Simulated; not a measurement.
**Nudged elastic band, with input and output: GaH3O**

- system: GaH3O
- method: UHF/def2-SVPD

It belongs to a series of runs on one base structure; here: band between the two ends.

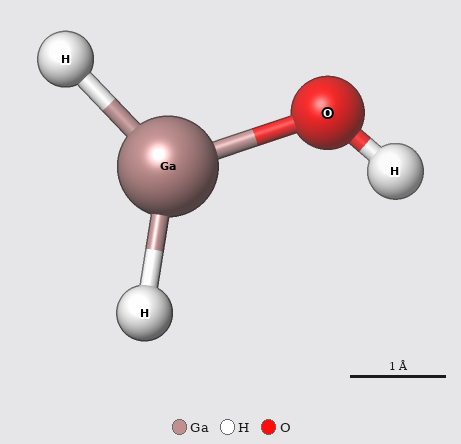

**Figure 1.** The starting structure (ball-and-stick view, seen at a tilt). Sticks mark near contacts. Bond lengths as drawn: Ga–H 1.56 to 1.57 Å, Ga–O 1.79 Å and H–O 0.94 Å.

### Key numbers

```json
{"quantity": "outcome", "value": "converged"}
{"quantity": "highest image above the start", "value": "4.001 eV"}
{"quantity": "highest image above the end", "value": "0.984 eV"}
{"quantity": "hardware", "value": "2 threads of Arm Neoverse N1, 16 GiB of memory available, shared host"}
{"quantity": "wall time", "value": "3 min (CPU time 5.5 min)"}
{"quantity": "peak memory", "value": "0.21 GiB"}
```

### Notes

Whether the highest image is a saddle point, and of what order, was not checked.

### Input file
```yaml
crystal:
  periodic: [false, false, false]
  atoms:
    - { symbol: Ga, position_ang: [-0.356673, 0.318822, 0.279403] }
    - { symbol: H, position_ang: [-1.526314, 0.466809, -0.756342] }
    - { symbol: O, position_ang: [1.063448, -0.656998, -0.193362] }
    - { symbol: H, position_ang: [1.102501, -1.066299, -1.040628] }
    - { symbol: H, position_ang: [-0.282962, 0.937665, 1.710929] }
magnetization:
  spin_polarized: true
basis:
  gaussian: { orbitals: def2-SVPD }
hamiltonian:
  xc: hf
neb:
  order_check: false
  images: 7
  f_tol: 0.03
  max_iterations: 60
  final_atoms:
    - { symbol: Ga, position_ang: [0.55901621, 0.29084424, 1.28565899] }
    - { symbol: H, position_ang: [-1.2066238, -0.26887824, -1.98663397] }
    - { symbol: O, position_ang: [1.63294549, -0.65032297, 0.49159669] }
    - { symbol: H, position_ang: [-0.53301596, -0.54200002, -1.80688096] }
    - { symbol: H, position_ang: [-0.45232194, 1.17035599, 2.01625925] }
  initial_path:
    images:
      - { positions_ang: [[-0.356673, 0.318822, 0.279403], [-1.526314, 0.466809, -0.756342], [1.063448, -0.656998, -0.193362], [1.102501, -1.066299, -1.040628], [-0.282962, 0.937665, 1.710929]] }
      - { positions_ang: [[-0.24217965, 0.2985323, 0.36882302], [-1.34772256, 0.32825739, -0.85072151], [1.07431332, -0.67440483, -0.21863479], [0.84561479, -0.92757809, -1.03710249], [-0.3300259, 0.97519223, 1.73763577]] }
      - { positions_ang: [[-0.1276863, 0.2782426, 0.45824304], [-1.16913112, 0.18970579, -0.94510102], [1.08517863, -0.69181166, -0.24390757], [0.58872858, -0.78885719, -1.03357698], [-0.37708979, 1.01271947, 1.76434254]] }
      - { positions_ang: [[-0.01319295, 0.25795289, 0.54766305], [-0.99053969, 0.05115418, -1.03948053], [1.09604395, -0.7092185, -0.26918036], [0.33184237, -0.65013628, -1.03005147], [-0.42415369, 1.0502467, 1.7910493]] }
      - { positions_ang: [[0.1013004, 0.23766319, 0.63708307], [-0.81194825, -0.08739742, -1.13386003], [1.10690927, -0.72662533, -0.29445315], [0.07495616, -0.51141538, -1.02652596], [-0.47121758, 1.08777394, 1.81775607]] }
      - { positions_ang: [[0.21572936, 0.25095845, 0.79922705], [-0.91061714, -0.13276763, -1.34705352], [1.23841832, -0.70754974, -0.09794069], [-0.07703687, -0.51906154, -1.22161471], [-0.46649367, 1.10841945, 1.86738187]] }
      - { positions_ang: [[0.33015831, 0.26425372, 0.96137103], [-1.00928603, -0.17813783, -1.560247], [1.36992738, -0.68847415, 0.09857177], [-0.2290299, -0.5267077, -1.41670346], [-0.46176976, 1.12906496, 1.91700766]] }
      - { positions_ang: [[0.44458726, 0.27754898, 1.12351501], [-1.10795491, -0.22350804, -1.77344048], [1.50143643, -0.66939856, 0.29508423], [-0.38102293, -0.53435386, -1.61179221], [-0.45704585, 1.14971048, 1.96663346]] }
      - { positions_ang: [[0.55901621, 0.29084424, 1.28565899], [-1.2066238, -0.26887824, -1.98663397], [1.63294549, -0.65032297, 0.49159669], [-0.53301596, -0.54200002, -1.80688096], [-0.45232194, 1.17035599, 2.01625925]] }
```

Launch command:
```bash
dft run input.yaml --threads 2 --pin off --max-ram 3072MiB --backend cpu --events-out ev --progress --plain --runs-dir out
```

### The program's output
```
Engine: dft, aarch64-unknown-linux-gnu
Functional definition: HF
  exchange = exact_x
  correlation = 0
872 factors; integrals over basis functions are off by at most 3.1e-4 eV
mean field evaluation 1: about -54408.1481 eV, gradient 2.7e1 eV
mean field evaluation 2: about -54408.1650 eV, gradient 2.7e1 eV
mean field evaluation 4: about -54411.0525 eV, gradient 1.5e0 eV
mean field evaluation 8: about -54411.0742 eV, gradient 4.6e-4 eV
mean field -54411.07424758 eV, -1999.5700974478 hartree, gradient 1.5e-5 eV, S^2 0.000000; 0 other end points of the search recorded, 0 dependent functions left out
the calculation of the forces begins
reference -54411.07424758 eV, -1999.5700974478 hartree; 21, 21 occupied and 64, 64 virtual orbitals, 872 factors
863 factors; integrals over basis functions are off by at most 1.2e-3 eV
mean field evaluation 16: about -54408.0538 eV, gradient 5.0e-1 eV
mean field evaluation 32: about -54407.1752 eV, gradient 4.6e0 eV
mean field evaluation 64: about -54405.7906 eV, gradient 9.3e0 eV
mean field evaluation 96: about -54408.0567 eV, gradient 7.0e-5 eV
mean field -54408.05668877 eV, -1999.4592042068 hartree, gradient 2.7e-5 eV, S^2 0.000000; 1 other end points of the search recorded, 0 dependent functions left out
[... from here on the field's lines of each further geometry are left out, up to the last ...]
NEB iter   1: max|band force component| = 4.230e0 eV/Å  barrier→ = 3.9610 eV  barrier← = 0.9434 eV  Δτ_max = 0.1904 Å  (639 SCF iters)
NEB iter   2: max|band force component| = 1.755e0 eV/Å  barrier→ = 4.1365 eV  barrier← = 1.1189 eV  Δτ_max = 0.1470 Å  (241 SCF iters)
NEB iter   3: max|band force component| = 1.375e0 eV/Å  barrier→ = 4.0722 eV  barrier← = 1.0547 eV  Δτ_max = 0.1409 Å  (243 SCF iters)
NEB iter   4: max|band force component| = 1.073e0 eV/Å  barrier→ = 4.0009 eV  barrier← = 0.9833 eV  Δτ_max = 0.1281 Å  (245 SCF iters)
NEB iter   5: max|band force component| = 5.243e-1 eV/Å  barrier→ = 3.8722 eV  barrier← = 0.8546 eV  Δτ_max = 0.0400 Å  (252 SCF iters)
NEB iter   6: max|band force component| = 1.008e0 eV/Å  barrier→ = 3.8194 eV  barrier← = 0.8018 eV  CI = image 4  Δτ_max = 0.1905 Å  (227 SCF iters)
NEB iter   7: max|band force component| = 1.807e0 eV/Å  barrier→ = 4.1365 eV  barrier← = 1.1189 eV  CI = image 4  Δτ_max = 0.0931 Å  (236 SCF iters)
NEB iter   8: max|band force component| = 8.242e-1 eV/Å  barrier→ = 4.0409 eV  barrier← = 1.0233 eV  CI = image 4  Δτ_max = 0.0388 Å  (226 SCF iters)
NEB iter   9: max|band force component| = 3.910e-1 eV/Å  barrier→ = 4.0090 eV  barrier← = 0.9914 eV  CI = image 4  Δτ_max = 0.0248 Å  (224 SCF iters)
NEB iter  10: max|band force component| = 9.685e-2 eV/Å  barrier→ = 4.0016 eV  barrier← = 0.9841 eV  CI = image 4  Δτ_max = 0.0076 Å  (218 SCF iters)
NEB iter  11: max|band force component| = 9.877e-2 eV/Å  barrier→ = 4.0013 eV  barrier← = 0.9838 eV  CI = image 4  Δτ_max = 0.0037 Å  (212 SCF iters)
NEB iter  12: max|band force component| = 3.736e-2 eV/Å  barrier→ = 4.0013 eV  barrier← = 0.9838 eV  CI = image 4  Δτ_max = 0.0021 Å  (214 SCF iters)
the calculation of the forces begins
reference -54408.05227869 eV, -1999.4590421396 hartree; 21, 21 occupied and 64, 64 virtual orbitals, 869 factors
873 factors; integrals over basis functions are off by at most 8.3e-4 eV
mean field evaluation 1152: about -54403.0783 eV, gradient 2.5e0 eV
mean field -54407.07295322 eV, -1999.4230525924 hartree, gradient 1.6e-5 eV, S^2 0.000000; 1 other end points of the search recorded, 0 dependent functions left out
the calculation of the forces begins
reference -54407.07295322 eV, -1999.4230525924 hartree; 21, 21 occupied and 64, 64 virtual orbitals, 873 factors
NEB iter  13: max|band force component| = 2.144e-2 eV/Å  barrier→ = 4.0013 eV  barrier← = 0.9837 eV  CI = image 4  Δτ_max = 0.0000 Å  (691 SCF iters)
```

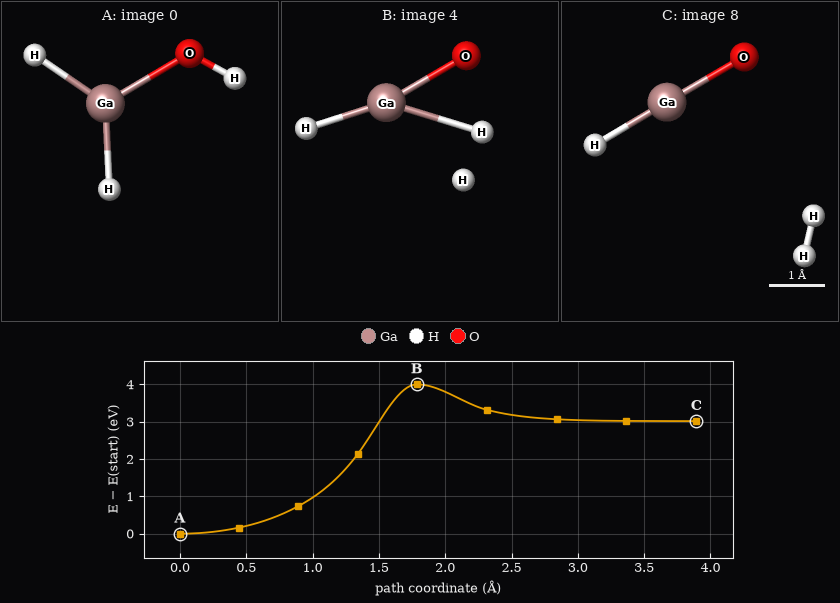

**Figure 2.** Images of the last band (counted from 0; ball-and-stick, seen on its broad side) above the energy along the path; the line is a cubic interpolation that uses the forces. The highest image is number 4, 4.001 eV above the start and 0.984 eV above the end (the climbing image); the end lies 3.018 eV above the start. The path is 3.89 Å long. The band converged in 13 iterations.

```
Total energy: -54407.07295322 eV, -1999.4230525924 hartree
Atom 0 at     0.157806     0.215170     0.651230 Å, force     0.006893    -0.010057    -0.012401 eV/Å
Atom 1 at    -0.822270    -0.048815    -1.061645 Å, force    -0.000455     0.000880     0.000636 eV/Å
Atom 2 at     1.182697    -0.759023    -0.276779 Å, force    -0.004462     0.004991     0.004664 eV/Å
Atom 3 at     0.010361    -0.480828    -1.034066 Å, force     0.001344    -0.001290    -0.000327 eV/Å
Atom 4 at    -0.528594     1.073495     1.721259 Å, force    -0.003320     0.005476     0.007428 eV/Å
Dipole moment:    -0.567018     0.590078     0.624408 e Å
this run last wrote the band of iteration 13 to [file]
```

### The last band as extended XYZ (Å, eV, eV/Å)
```
5
Properties=species:S:1:pos:R:3:forces:R:3 image=0 energy=-54411.07425
Ga   -0.3567    0.3188    0.2794    0.0051  -0.0049  -0.0026
H    -1.5263    0.4668   -0.7563   -0.0003   0.0015   0.0019
O     1.0634   -0.6570   -0.1934   -0.0020   0.0033   0.0023
H     1.1025   -1.0663   -1.0406   -0.0002  -0.0016  -0.0022
H    -0.2830    0.9377    1.7109   -0.0026   0.0017   0.0006
5
Properties=species:S:1:pos:R:3:forces:R:3 image=1 energy=-54410.91052
Ga   -0.2720    0.3141    0.3680   -0.1766   0.0308  -0.1409
H    -1.2939    0.3144   -0.8178   -0.3962   0.2479   0.0804
O     1.0901   -0.6837   -0.2219   -0.0206   0.0626   0.1126
H     0.8352   -0.9476   -1.0922    0.4466  -0.2541  -0.0341
H    -0.3594    1.0029    1.7639    0.1469  -0.0873  -0.0181
5
Properties=species:S:1:pos:R:3:forces:R:3 image=2 energy=-54410.33617
Ga   -0.1651    0.2956    0.4517   -0.6893   0.1566  -0.4568
H    -1.0689    0.1764   -0.8564   -0.7352   0.5752   0.3977
O     1.0979   -0.7226   -0.2981    0.0104   0.1255   0.2828
H     0.5655   -0.7970   -1.0793    1.0903  -0.7397  -0.3433
H    -0.4295    1.0476    1.7821    0.3239  -0.1176   0.1195
5
Properties=species:S:1:pos:R:3:forces:R:3 image=3 energy=-54408.94664
Ga   -0.0029    0.2576    0.5566   -1.8427   0.4870  -1.0760
H    -0.9070    0.0513   -0.9414   -0.9367   1.1222   1.3505
O     1.0907   -0.7536   -0.3717   -1.0599   0.0839  -1.0564
H     0.3078   -0.6260   -1.0052    3.4319  -1.6771   0.3446
H    -0.4886    1.0708    1.7617    0.4075  -0.0161   0.4373
5
Properties=species:S:1:pos:R:3:forces:R:3 image=4 energy=-54407.07295
Ga    0.1578    0.2152    0.6512    0.0069  -0.0101  -0.0124
H    -0.8223   -0.0488   -1.0616   -0.0005   0.0009   0.0006
O     1.1827   -0.7590   -0.2768   -0.0045   0.0050   0.0047
H     0.0104   -0.4808   -1.0341    0.0013  -0.0013  -0.0003
H    -0.5286    1.0735    1.7213   -0.0033   0.0055   0.0074
5
Properties=species:S:1:pos:R:3:forces:R:3 image=5 energy=-54407.75327
Ga    0.3344    0.1908    0.8040    0.3326  -0.0535   0.2722
H    -0.9084   -0.0776   -1.2262   -0.1818  -0.0286  -0.2739
O     1.3812   -0.7573   -0.0397    0.3403  -0.0059   0.3827
H    -0.2315   -0.4285   -1.2016   -0.4617   0.1065  -0.3057
H    -0.5758    1.0726    1.6635   -0.0295  -0.0186  -0.0754
5
Properties=species:S:1:pos:R:3:forces:R:3 image=6 energy=-54408.00746
Ga    0.4547    0.1991    0.9629    0.0496  -0.0006   0.0564
H    -1.0539   -0.0950   -1.4345   -0.0616   0.0006  -0.0705
O     1.5765   -0.7390    0.2291    0.0686   0.0026   0.0856
H    -0.3882   -0.4408   -1.4111   -0.0664   0.0004  -0.0764
H    -0.5892    1.0757    1.6536    0.0098  -0.0030   0.0049
5
Properties=species:S:1:pos:R:3:forces:R:3 image=7 energy=-54408.05228
Ga    0.5407    0.2270    1.1240    0.0041   0.0011   0.0073
H    -1.1839   -0.1396   -1.6840   -0.0066  -0.0014  -0.0108
O     1.7224   -0.7017    0.4817    0.0062   0.0009   0.0093
H    -0.5179   -0.4809   -1.6497   -0.0069  -0.0012  -0.0106
H    -0.5613    1.0953    1.7280    0.0031   0.0006   0.0049
5
Properties=species:S:1:pos:R:3:forces:R:3 image=8 energy=-54408.05669
Ga    0.5590    0.2908    1.2857   -0.0071  -0.0055  -0.0242
H    -1.2066   -0.2689   -1.9866   -0.0075   0.0020  -0.0056
O     1.6329   -0.6503    0.4916    0.0071  -0.0024   0.0045
H    -0.5330   -0.5420   -1.8069    0.0093  -0.0035   0.0047
H    -0.4523    1.1704    2.0163   -0.0018   0.0094   0.0206
```
